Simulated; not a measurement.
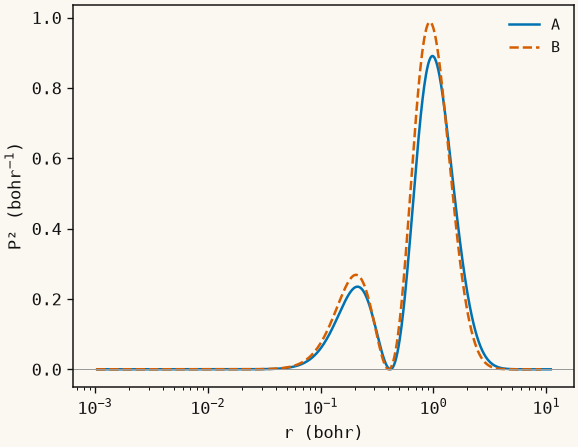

Two nuclei with the same 47 electrons, [Kr] 4d10 5s1 (high spin), were computed: Cd⁺; In²⁺. Level of theory: scalar-relativistic Kohn-Sham, LDA (Slater exchange, Perdew-Wang correlation), spin-polarised, spherical densities, finite nucleus. Computed with the in-house radial solver.

The plot shows P² of the 4d up orbital in both runs (large components where relativistic).

Which curve belongs to which run?

Answer. A is Cd⁺ (⟨r⟩ = 1.28 bohr, eigenvalue −20.8 eV); B is In²⁺ (⟨r⟩ = 1.17 bohr, eigenvalue −36.9 eV). The larger nuclear charge pulls the orbital in.

Timing: of two timed runs behind this, the shorter took 4.1 s of wall time and the longer 4.7 s, on one thread (processor not recorded).
